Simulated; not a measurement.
# In2S3 (alpha (ferroelectric) quintuple layer): the gap up the ladder of methods

Wanted: a ladder of band gaps for In2S3 (alpha (ferroelectric) quintuple layer), from density functionals to G0W0.

Program: an electronic-structure code. Level of theory: density functionals, hybrids and G0W0, plane waves, PAW. Results are calculated unless marked as measured.

**1. Set-up**

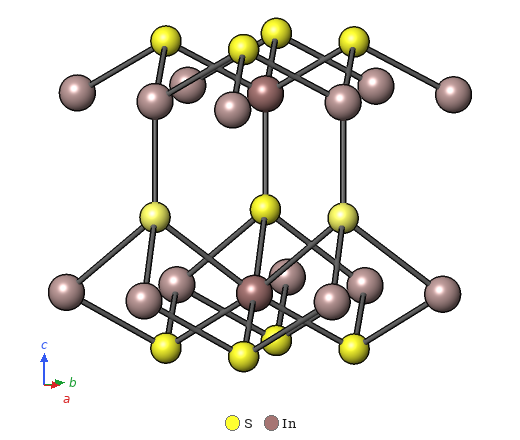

The cell as given, from the side, with the c axis up (sulfur yellow, indium brown). Some periodic images of atoms are drawn too.

The cell holds 5 atoms: 3 S and 2 In. Its edges and angles: a = 3.928 Å, b = 3.928 Å, c = 36.000 Å, α = 90.0°, β = 90.0°, γ = 120.0°. Vacuum lies along c.

The structure was relaxed with PBE. The runs that relaxed it are not among those shown. The Coulomb interaction is cut off across the vacuum.

The logs state that the PAW files were generated under PBE.

**2. PBE on the 6×6×1 mesh**

Levels along a band path and on the mesh show where this functional puts the band edges.

This step: DFT, PBE, plane waves, PAW; PAW set soft_1.

input.yaml reads:

```yaml
crystal:
  lattice:
    - [3.9282506476, 0.0, 0.0]
    - [-1.9641253238, 3.4019648532, 0.0]
    - [0.0, 0.0, 36.0]
  atoms:
    - { symbol: S, position: [0.0, 0.0, 0.5887196064] }
    - { symbol: In, position: [0.3333333333, 0.6666666667, 0.556910263] }
    - { symbol: S, position: [0.3333333333, 0.6666666667, 0.4899524445] }
    - { symbol: In, position: [0.6666666667, 0.3333333333, 0.4447560755] }
    - { symbol: S, position: [0.0, 0.0, 0.4112803936] }
  periodic: [true, true, false]
kpoints:
  mp_grid: { grid: [6, 6, 1] }
  band_path:
    path:
      - [0, 0, 0]
      - [0.5, 0, 0]
      - [0.3333333333333, 0.3333333333333, 0]
      - [0, 0, 0]
    npoints: 10
hamiltonian:
  xc: pbe
  pseudopotentials: { kind: paw, paw: { folder: soft_1 } }
scf:
  occupations: { method: fermi_dirac, width: 0.02 }
  n_extra_bands: 5
output:
  eigenvalues: true
  forces: true
  stress: true
  write_density: true
  write_potential: true
  elf: true
  volumetric_format: npy
```

Command:

```sh
$ dft run input.yaml --threads 4 --pin off --max-ram 17510MiB --backend cpu --events-out ev --progress --plain --runs-dir out
```

Numbers of over 12 decimals in the logs are rounded to 6 here.

Output:

```text
scf.n_extra_bands = 5 over 22 filled bands (N_el = 44.0): the run solves 27 bands
Engine: dft, aarch64-unknown-linux-gnu
Pseudopotentials: kind: paw
Pseudopotential: S, paw, valence charge 6, recommended cutoff 420 eV (normal), soft_1/S.paw
Pseudopotential: In, paw, valence charge 13, recommended cutoff 420 eV (normal), soft_1/In.paw
Functional definition: PBE
  parameter kappa = 0.804
  parameter beta = 0.066725
  exchange = pbe_x(kappa = kappa, mu = beta*pi^2/3)
  correlation = pbe_c(beta = beta)
Crystal: 5 atoms, lattice volume = 481.096 Å³
Basis set: ecut = 420 eV, 9529 PW (Γ), exchange–correlation on 54×54×486 points (8 copies of the dense FFT grid, shifted against one another)
Bands: 27, of which v1, the nominal top of the filled ones, is band 22 counted from 1 (21 counted from 0)
Symmetry: 6 space group operations
Space group: P3m1 (ITA 156), of the structure as read, at distance tolerance 7.8e-5 Å
k-points: 7 of 36 (time reversal used)
Non-local potential: S, projectors of the file, l = 0: 2, l = 1: 2, l = 2: 1
Non-local potential: In, projectors of the file, l = 0: 2, l = 1: 2, l = 2: 2, l = 3: 1
PAW form: soft (Blöchl's): semilocal exchange-correlation on the pseudo side does not see the compensation charge
PAW one-centre angular grid: S, 110 points (default); XC on 64 Gauss nodes
PAW one-centre angular grid: In, 590 points (default); XC on 64 Gauss nodes
Initial density: superposition of atomic densities (neutral atoms: chi_scale 0, normalization atom)
Initial wavefunctions: pseudopotential atomic-orbital guess
Functional: x = pbe(κ = 0.804, μ = 0.219515), c = pbe(β = 0.066725)
SCF iter   1: F=—  HF=-13906.019818 eV  |F-HF|=—  |Δ(HF+E_count)|=         —  Δρ=2.13e-2  dr2=4.88e0  ethr=3.10e-3  ⟨swp⟩=17.0  Hψ=1647  notcnv=0
preconditioner: auto → Resta (q_TF=auto, 1.831 Å⁻¹)  ε∞=1.8  [insulator: Δε(μ)=2.303 eV  Ē_g=12.724 eV  σ=0.020 eV  W_gap=1.00  n_scr=20 (ndim 8)  ℏωp=11.2 eV  f_vac=0.715  D(μ)=0.00/eV (n_scr^D=0)  ε∞_Penn≈1.8  vacuum switching on, ρ_ref=1.2e-2 e/Å³]
SCF iter   2: F=—  HF=-13905.022918 eV  |F-HF|=—  |Δ(HF+E_count)|=   9.97e-1  Δρ=1.10e-2  dr2=4.50e0  ethr=3.10e-3  ⟨swp⟩=6.1  Hψ=592  notcnv=0  defer=7
preconditioner: auto → LDOS  [insulator: Δε(μ)=0.624 eV  Ē_g=12.774 eV  σ=0.020 eV  W_gap=0.51  n_scr=20 (ndim 8)  ℏωp=11.2 eV  f_vac=0.719  D(μ)=1.42/eV (n_scr^D=8)  ε∞_Penn≈1.8  β→1.0]
SCF iter   3: F=—  HF=-13904.752219 eV  |F-HF|=—  |Δ(HF+E_count)|=   2.71e-1  Δρ=5.10e-3  dr2=3.87e-1  ethr=3.10e-3  ⟨swp⟩=4.0  Hψ=330  notcnv=0  defer=6
SCF iter   4: F=—  HF=-13904.903975 eV  |F-HF|=—  |Δ(HF+E_count)|=   1.52e-1  Δρ=5.64e-3  dr2=1.10e0  ethr=8.80e-4  ⟨swp⟩=5.0  Hψ=513  notcnv=0  defer=7  recentre
SCF iter   5: F=—  HF=-13904.726379 eV  |F-HF|=—  |Δ(HF+E_count)|=   1.78e-1  Δρ=2.53e-3  dr2=1.26e-1  ethr=8.80e-4  ⟨swp⟩=5.1  Hψ=522  notcnv=0  defer=6
SCF iter   6: F=—  HF=-13904.713062 eV  |F-HF|=—  |Δ(HF+E_count)|=   1.33e-2  Δρ=7.83e-4  dr2=9.21e-3  ethr=2.87e-4  ⟨swp⟩=3.7  Hψ=390  notcnv=0  defer=7
SCF iter   7: F=—  HF=-13904.711772 eV  |F-HF|=—  |Δ(HF+E_count)|=   1.29e-3  Δρ=3.60e-4  dr2=1.45e-3  ethr=2.09e-5  ⟨swp⟩=4.0  Hψ=446  notcnv=0  defer=7
SCF iter   8: F=—  HF=-13904.711558 eV  |F-HF|=—  |Δ(HF+E_count)|=   2.14e-4  Δρ=1.53e-4  dr2=4.91e-4  ethr=3.29e-6  ⟨swp⟩=2.3  Hψ=345  notcnv=0  defer=7
SCF iter   9: F=—  HF=-13904.711504 eV  |F-HF|=—  |Δ(HF+E_count)|=   5.38e-5  Δρ=4.49e-5  dr2=8.61e-6  ethr=1.12e-6  ⟨swp⟩=2.9  Hψ=308  notcnv=0  defer=7
SCF iter  10: F=—  HF=-13904.711660 eV  |F-HF|=—  |Δ(HF+E_count)|=   1.56e-4  Δρ=2.22e-5  dr2=2.37e-6  ethr=1.96e-8  ⟨swp⟩=3.0  Hψ=442  notcnv=0  defer=7
SCF iter  11: F=—  HF=-13904.711662 eV  |F-HF|=—  |Δ(HF+E_count)|=   2.24e-6  Δρ=9.87e-6  dr2=3.30e-7  ethr=5.38e-9  ⟨swp⟩=2.9  Hψ=399  notcnv=0  defer=7
SCF iter  12: F=-13904.711663 eV  HF=-13904.711663 eV  |F-HF|=3.83e-8  |Δ(HF+E_count)|=   6.49e-7  Δρ=2.98e-6  dr2=6.90e-8  ethr=2.27e-10  ⟨swp⟩=28.4  Hψ=2455  notcnv=0
SCF 1 converged in 12 iterations: F = -13904.711663 eV  dr2 = 6.90e-8
[...]
NSCF: frozen V_eff on 31 k-points
WARN: The input density's exchange-correlation potential varies sharply where the density is thin. Do not read a vacuum level from v_tot or v_xc, or from such a field of the output density. On a cell that repeats whose density bears no net charge and no dipole along the vacuum's axis use v_es (v_loc + v_h of the components); under efield.dipole_correction with no amplitude use v_es + v_field, which holds any external [...]
SCF converged after 12 iterations
Free energy (F): -13904.711663 eV
Harris-Foulkes:  -13904.711663 eV  (|F-HF|=3.83e-8)
Internal energy: -13904.711663 eV  (E = F + TS)
E sigma→0 (E₀):  -13904.711663 eV
Fermi energy:    -5.735382 eV
--- Per-component energies (eV) ---
  E_band       = -667.586194
  E_kinetic    = 751.190254
  E_local      = -85551.223447  (includes V_loc(G=0)·N_el)
  E_nonlocal   = 759.466494
  E_hartree    = 42191.999458
  E_xc         = -548.922832
  E_vxc        = -422.263163  (∫ρ·V_xc dr)
  E_paw        = -10248.218298  (= ΣΔE_a)
  E_vpaw       = -588.792489  (= ΣTr[D̂ρ^β])
  E_aug_tail   = 0.000292  (compensation charges beyond the density's cutoff)
  E_ewald      = 38740.996417
  E_smearing   = -0.000000  (= −TS)
  E_closure    = -0.000000  (closes the sum)
  Σ components = -13904.711663   (vs F -13904.711663, Δ=0.00e0)
--- Forces (eV/Å), atoms counted from 1 ---
  atom   1  S     -0.00000000     0.00000000    -0.00023731
  atom   2  In     0.00000000    -0.00000000     0.00274624
  atom   3  S     -0.00000000     0.00000000    -0.00445236
  atom   4  In    -0.00000000     0.00000000    -0.00037022
  atom   5  S      0.00000000    -0.00000000     0.00229960
  max |Σ_I F_I| component: 1.41e-5 eV/Å
--- 2D stress c σ (N/m, compression-positive) ---
        0.030862      -0.000000       0.000000
       -0.000000       0.030862       0.000000
        0.000000       0.000000       0.000000
  P = ½ c Tr σ = 0.0309 N/m
--- Band table (eV; the first three rows and the last of 7) ---
  k-point 0: bands = [... 18 lower, -6.7154, -6.7154, -6.4112, -6.4112, -5.1723, -3.7083, -2.0896 (-2.0896°), -1.1151, ... 1 higher]
  k-point 1: bands = [... 18 lower, -7.2441, -7.1595, -6.7775, -6.3350, -4.3412, -3.0722, -2.0051 (-2.0051°), -1.2300, ... 1 higher]
  k-point 2: bands = [... 18 lower, -7.8749, -7.7440, -6.8056, -6.4053, -4.0614, -3.4855, -2.6832, -0.9165, ... 1 higher]
  k-point 6: bands = [... 18 lower, -8.3569, -8.2989, -7.6706, -6.4843, -3.4061, -3.2729, -1.8680, -0.9529, ... 1 higher]
  ° read free of the cell's end (the report's vacuum.weakly_bound_levels)
```

The job ended after 7 s (4 threads of Arm Neoverse V2, shared host; peak memory 0.77 GiB; 27 s of CPU time).

Numbers from this step:

| Item | Value |
| --- | --- |
| filled bands | 22 |
| gap | 1.163 eV |
| valence top at | k = (0.000, 0.167, 0.000) |
| conduction bottom at | Γ |
| least direct gap | 1.239 eV |
| cell height | 36 Å |
| thickness between outer atoms | 6.388 Å |
| ionisation potential (top face) | 5.627 eV |
| electron affinity (top face) | 4.465 eV |

Over mesh and path the gap is 1.163 eV, from k = (0.000, 0.167, 0.000) to k = Γ. The least direct gap found is 1.239 eV, at k = Γ. The program's warnings for this run: xc potential rough in thin density.

**3. PBE+SOC on the 6×6×1 mesh**

This run has two-component orbitals with spin-orbit coupling.

This step: DFT, PBE with spin-orbit coupling, plane waves, PAW; PAW set soft_1.

input.yaml, as its differences from that of step 2:

```diff
@@ -23,6 +23,9 @@
   xc: pbe
-  pseudopotentials: { kind: paw, paw: { folder: soft_1 } }
+  pseudopotentials: { kind: paw_fr, paw: { folder: soft_1 } }
 scf:
   occupations: { method: fermi_dirac, width: 0.02 }
-  n_extra_bands: 5
+  n_extra_bands: 10
+magnetization:
+  noncollinear: true
+  spin_orbit: true
 output:
```

Output:

```text
[...]
non-collinear run that drives no moment, with spin-orbit: no starting moment large enough to seed its density (crystal.atoms[].spin), no starting occupations that ask for one, no magnetisation constraint and no magnetic field, so the semilocal B_xc is pinned to zero
Crystal: 5 atoms, lattice volume = 481.096 Å³
Basis set: ecut = 420 eV, 9529 PW (Γ), exchange–correlation on 54×54×486 points (8 copies of the dense FFT grid, shifted against one another)
Bands: 54, of which v1, the nominal top of the filled ones, is band 44 counted from 1 (43 counted from 0)
Symmetry: 6 space group operations + 6 with time reversal
[...]
k-points: 7 of 36 (time reversal used)
Projection manifold: j_resolved (fully-relativistic pseudo-atomic orbitals)
[...]
atom   2  In     0.00000000    -0.00000000     0.00130670
  atom   3  S     -0.00000000     0.00000000    -0.00073044
  atom   4  In     0.00000000     0.00000000    -0.00245257
  atom   5  S      0.00000000    -0.00000000     0.00757920
  max |Σ_I F_I| component: 5.32e-5 eV/Å
--- 2D stress c σ (N/m, compression-positive) ---
       -0.011537      -0.000000       0.000000
       -0.000000      -0.011537       0.000000
        0.000000       0.000000       0.000000
  P = ½ c Tr σ = -0.0115 N/m
--- Band table (eV; the first three rows and the last of 7) ---
  k-point 0: bands = [... 40 lower, -6.4366, -6.4366, -6.3831, -6.3831, -5.1704, -5.1704, -3.7084, -3.7084, ... 6 higher]
  k-point 1: bands = [... 40 lower, -6.7882, -6.7619, -6.3336, -6.3320, -4.3401, -4.3374, -3.0901, -3.0558, ... 6 higher]
  k-point 2: bands = [... 40 lower, -6.8111, -6.7995, -6.4036, -6.4026, -4.0660, -4.0544, -3.4900, -3.4773, ... 6 higher]
  k-point 6: bands = [... 40 lower, -7.6706, -7.6679, -6.4883, -6.4789, -3.4279, -3.3861, -3.2782, -3.2586, ... 6 higher]
  ° read free of the cell's end (the report's vacuum.weakly_bound_levels)
[key lines of the parts left out:]
SCF converged after 10 iterations
Magnetization: |M| = 0.0000 μB,  M = (+0.0000, +0.0000, +0.0000) μB
Free energy (F): -13908.560569 eV
Fermi energy:    -5.733211 eV
```

Wall time 52 s (4 threads); peak memory 2.1 GiB; 3.4 min of CPU time.

Numbers from this step:

```yaml
filled_bands: 44
gap: 1.162 eV
valence_top_at: k = (0.000, 0.167, 0.000)
conduction_bottom_at: Γ
least_direct_gap: 1.213 eV
cell_height: 36 Å
thickness_between_outer_atoms: 6.388 Å
ionisation_potential_top_face: 5.625 eV
electron_affinity_top_face: 4.463 eV
```

Over mesh and path the gap is 1.162 eV, from k = (0.000, 0.167, 0.000) to k = Γ. The least direct gap found is 1.213 eV, at k = Γ. PBE+SOC against PBE: 1.162 − 1.163 = −0.001 eV, with the same mesh, set of files (read in its fully relativistic form for the spin-orbit run) and cutoff, and both edges at the same k points.

**4. HSE06 on the 3×3×1 mesh**

HSE06 mixes in a quarter of exact exchange at short range.

This step: DFT, HSE06, plane waves, PAW; PAW set soft_1.

input.yaml reads:

```yaml
crystal:
  lattice:
    - [3.9282506476, 0.0, 0.0]
    - [-1.9641253238, 3.4019648532, 0.0]
    - [0.0, 0.0, 36.0]
  atoms:
    - { symbol: S, position: [0.0, 0.0, 0.5887196064] }
    - { symbol: In, position: [0.3333333333, 0.6666666667, 0.556910263] }
    - { symbol: S, position: [0.3333333333, 0.6666666667, 0.4899524445] }
    - { symbol: In, position: [0.6666666667, 0.3333333333, 0.4447560755] }
    - { symbol: S, position: [0.0, 0.0, 0.4112803936] }
  periodic: [true, true, false]
kpoints:
  mp_grid: { grid: [3, 3, 1] }
  band_path:
    path:
      - [0.0, 0.0, 0.0]
      - [0.5, 0.0, 0.0]
      - [0.3333333333, 0.3333333333, 0.0]
      - [0.0, 0.1666666667, 0.0]
    npoints: 1
hamiltonian:
  xc: hse06
  pseudopotentials: { kind: paw, paw: { folder: soft_1 } }
scf:
  occupations: { method: fixed }
  n_extra_bands: 5
  convergence: { dr2_threshold: 1.0e-10 }
output:
  eigenvalues: true
```

Output:

```text
[...]
davidson cushion auto → on  (no smearing: the cushion is to keep the highest requested band from converging to the state above it; pin scf.eigensolver.cushion to override)
Crystal: 5 atoms, lattice volume = 481.096 Å³
Basis set: ecut = 420 eV, 9529 PW (Γ)
Bands: 27, of which v1, the nominal top of the filled ones, is band 22 counted from 1 (21 counted from 0)
Symmetry: 6 space group operations
[...]
k-points: 3 of 9 (time reversal used)
[...]
Internal energy: -13914.096098 eV  (E = F + TS)
E sigma→0 (E₀):  -13914.096098 eV
Fermi energy:    -6.990774 eV
[...]
--- Band table (eV) ---
  k-point 0: bands = [... 18 lower, -7.4090, -7.4090, -6.9908, -6.9908, -4.9143, -3.2870, -1.7360, -1.0552, ... 1 higher]
  k-point 1: bands = [... 18 lower, -8.6059, -8.4877, -7.4305, -7.0207, -3.7362, -3.1191, -2.3829, -0.4973, ... 1 higher]
  k-point 2: bands = [... 18 lower, -9.1502, -9.1297, -8.3034, -7.1056, -3.1127, -2.8541, -1.4556, -0.5708, ... 1 higher]
  the weakly bound empty levels are not read free of the cell's end (exact_exchange)
[key lines of the parts left out:]
Free energy (F): -13914.096098 eV
```

The job ended after 48 s (4 threads; peak memory 1.2 GiB; 2.9 min of CPU time).

Numbers from this step:

```
gap                             : 2.019 eV
valence top at                  : k = (0.000, 0.167, 0.000)
conduction bottom at            : Γ
least direct gap                : 2.076 eV
ionisation potential (top face) : 6.131 eV
electron affinity (top face)    : 4.112 eV
exact-exchange fraction         : 0.25
```

Over mesh and listed points the gap is 2.019 eV, from k = (0.000, 0.167, 0.000) to k = Γ. The least direct gap found is 2.076 eV, at k = Γ. On the 3×3×1 mesh alone the same run gives 2.076 eV, so that mesh misses an edge of HSE06: 2.076 − 2.019 = +0.057 eV. HSE06 against PBE: 2.019 − 1.163 = +0.856 eV. The runs also differ in mesh (6×6×1 and 3×3×1), so how much of this comes from the functional alone is not known. The program's warnings for this run: metallic iterate.

**5. PBE0 on the 3×3×1 mesh**

PBE0 mixes in a quarter of exact exchange at all distances.

This step: DFT, PBE0, plane waves, PAW; PAW set soft_1.

input.yaml, as its differences from that of step 4:

```diff
@@ -22,3 +22,3 @@
 hamiltonian:
-  xc: hse06
+  xc: pbe0
   pseudopotentials: { kind: paw, paw: { folder: soft_1 } }
@@ -27,4 +27,7 @@
   n_extra_bands: 5
-  convergence: { dr2_threshold: 1.0e-10 }
 output:
   eigenvalues: true
+  write_density: true
+  write_potential: true
+  elf: true
+  volumetric_format: npy
```

Output:

```text
[...]
Crystal: 5 atoms, lattice volume = 481.096 Å³
Basis set: ecut = 420 eV, 9529 PW (Γ)
Bands: 27, of which v1, the nominal top of the filled ones, is band 22 counted from 1 (21 counted from 0)
Symmetry: 6 space group operations
[...]
k-points: 3 of 9 (time reversal used)
[...]
Internal energy: -13913.279194 eV  (E = F + TS)
E sigma→0 (E₀):  -13913.279194 eV
Fermi energy:    -7.363571 eV
[...]
--- Band table (eV) ---
  k-point 0: bands = [... 18 lower, -7.7928, -7.7928, -7.3636, -7.3636, -4.5889, -2.9402, -1.3928, -0.8799, ... 1 higher]
  k-point 1: bands = [... 18 lower, -8.9913, -8.8785, -7.8081, -7.3963, -3.3948, -2.7696, -2.0378, -0.1504, ... 1 higher]
  k-point 2: bands = [... 18 lower, -9.5482, -9.5314, -8.6776, -7.4848, -2.7715, -2.5013, -1.0930, -0.2196, ... 1 higher]
  the weakly bound empty levels are not read free of the cell's end (exact_exchange)
[key lines of the parts left out:]
Free energy (F): -13913.279194 eV
```

Run time: 46 s. Hardware: 4 threads; peak memory 1.2 GiB; 2.8 min of CPU time.

This step gave:

- gap: 2.708 eV
- valence top at: k = (0.000, 0.167, 0.000)
- conduction bottom at: Γ
- least direct gap: 2.775 eV
- ionisation potential (top face): 6.483 eV
- electron affinity (top face): 3.775 eV
- exact-exchange fraction: 0.25

Over mesh and listed points the gap is 2.708 eV, from k = (0.000, 0.167, 0.000) to k = Γ. The least direct gap found is 2.775 eV, at k = Γ. On the 3×3×1 mesh alone the same run gives 2.775 eV, so that mesh misses an edge of PBE0: 2.775 − 2.708 = +0.067 eV. PBE0 against HSE06: 2.708 − 2.019 = +0.689 eV, with the same mesh, files and cutoff, and both edges at the same k points. The program's warnings for this run: metallic iterate; xc potential rough in thin density.

**6. G0W0@PBE, 6×6×1 mesh, 572 empty bands, screening to 65 eV, PAW set soft_1 files**

G0W0 replaces the xc potential by a self-energy built once from the orbitals of the start. Levels are corrected in the window of bands that the input names, at points of the mesh.

This step: G0W0 on PBE, plane waves, PAW; PAW set soft_1.

input.yaml reads:

```yaml
crystal:
  lattice:
    - [3.9282506476, 0.0, 0.0]
    - [-1.9641253238, 3.4019648532, 0.0]
    - [0.0, 0.0, 36.0]
  atoms:
    - { symbol: S, position: [0.0, 0.0, 0.5887196064] }
    - { symbol: In, position: [0.3333333333, 0.6666666667, 0.556910263] }
    - { symbol: S, position: [0.3333333333, 0.6666666667, 0.4899524445] }
    - { symbol: In, position: [0.6666666667, 0.3333333333, 0.4447560755] }
    - { symbol: S, position: [0.0, 0.0, 0.4112803936] }
  periodic: [true, true, false]
kpoints:
  mp_grid: { grid: [6, 6, 1] }
hamiltonian:
  xc: pbe
  pseudopotentials: { kind: paw, paw: { folder: soft_1 } }
scf:
  occupations: { method: fixed }
  convergence: { dr2_threshold: 1.0e-10 }
gw:
  n_empty_bands: 572
  ecut_chi: 65.0
  qp_bands: [v2, c2]
  qp_kpoints: band_edges
  screening: { model: contour_deformation }
```

Output:

```text
[...]
Crystal: 5 atoms, lattice volume = 481.096 Å³
Basis set: ecut = 420 eV, 9529 PW (Γ)
Bands: 27, of which v1, the nominal top of the filled ones, is band 22 counted from 1 (21 counted from 0)
Symmetry: 6 space group operations
[...]
k-points: 7 of 36 (time reversal used)
[...]
1    24     -3.0723   -10.4046    -3.5018   -14.6815  0.7584    -2.2780    -2.2971  root
[...]
6    21     -7.6707   -17.7191     2.2527   -14.8832  0.7162    -8.2711    -8.2539  root
     6    22     -6.4844   -17.7124     2.4108   -14.7096  0.7119    -7.0904    -7.0765  root
     6    23     -3.4062    -8.8247    -3.3722   -12.8574  0.7678    -2.7339    -2.7457  root
     6    24     -3.2730   -10.5102    -3.6856   -15.1074  0.7536    -2.3319    -2.3614  root
[key lines of the parts left out:]
SCF converged after 15 iterations
Free energy (F): -13904.711722 eV
Fermi energy:    -6.335184 eV
```

It took 8.3 min on 4 threads; peak memory 7.2 GiB.

Numbers from this step:

```
bands summed                                    : 594
plane waves in the screening matrix             : 605
G0W0 gap over the corrected points              : 2.325 eV
k of the valence top                            : 0, 0.1667, 0
k of the conduction bottom                      : 0, 0, 0
starting gap on the mesh                        : 1.163 eV
Z at the valence top                            : 0.7299
Z at the conduction bottom                      : 0.7713
least direct G0W0 gap over the corrected points : 2.395 eV
```

Over all 7 irreducible mesh points the G0W0 gap is 2.325 eV, from k = (0.000, 0.167, 0.000) to k = Γ. The PBE gap of this run on the mesh is 1.163 eV. The two states that bound the G0W0 gap lie that far apart at the start, so the correction of the gap is 2.325 − 1.163 = +1.162 eV.

(Continued in part 2 of 2.)

[Paths, hosts, dates, memory and timing lines, banners, echoed tables and standing remarks are left out of the program output.]

[Logs are printed without paths, hosts, clocks, repeated set-up lines and the standing remarks that a program may print on its own settings, such as how far it seeks lower states.]

[Runs of the session that timed out or met a known fault of the program may be left out.]

[Cells called generated may have been cut or substituted from an entry of the Crystallography Open Database or the Materials Project.]

[Hosts, paths, dates, database ids (printed as entryN), source tags and the programs' standing remarks are cut or masked in the printed files.]
